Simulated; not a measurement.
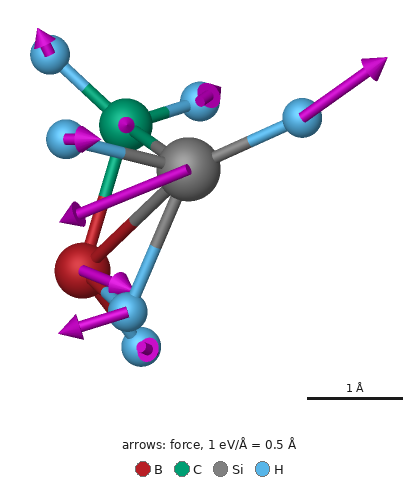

Starting geometry of CH6BSi (charge −1) with the computed forces as purple arrows. The picture is a ball-and-stick view, seen from a free direction.

All numbers below come from RKS PBE-D4/def2-SVPD. Settings: force threshold 0.03 eV/Å; at most 250 steps.

### Is this structure relaxed? If not, where do the atoms go?

It isn't relaxed: the largest force vector, on the Si atom, is 3.19 eV/Å. The final displacements follow the starting forces only in part (cosine between the two patterns 0.35). The atom that moves furthest after the best rigid fit is an H atom (1.46 Å). Largest moves by element: H 1.46 Å, B 0.43 Å, Si 0.11 Å, C 0.08 Å. Among the contacts that change: H–Si 1.683 → 2.786 Å, B–Si 2.261 → 2.058 Å, B–H 1.399 → 1.231 Å, H–Si 1.420 → 1.524 Å. Among the angles between lasting bonds that change: Si–B–H 48.0° → 113.4°, B–Si–H 93.2° → 126.6°, B–Si–H 150.9° → 126.7°. After 11 accepted moves (12 points after the start) the energy has fallen by 244.3 kJ/mol. Largest force component: 2.4 eV/Å at the start, 0.023 eV/Å at the end. The line search rejected the trial step at point 11 of the run, counted from 0.

Cost: the run behind this (9 atoms in its input) took 22 s of wall time on 2 threads of Intel Xeon. The command was `dft run in.yaml --threads 2 --pin off --events-out ev --progress --plain --max-ram 4352MiB`. The host was shared, and the program was a development build.
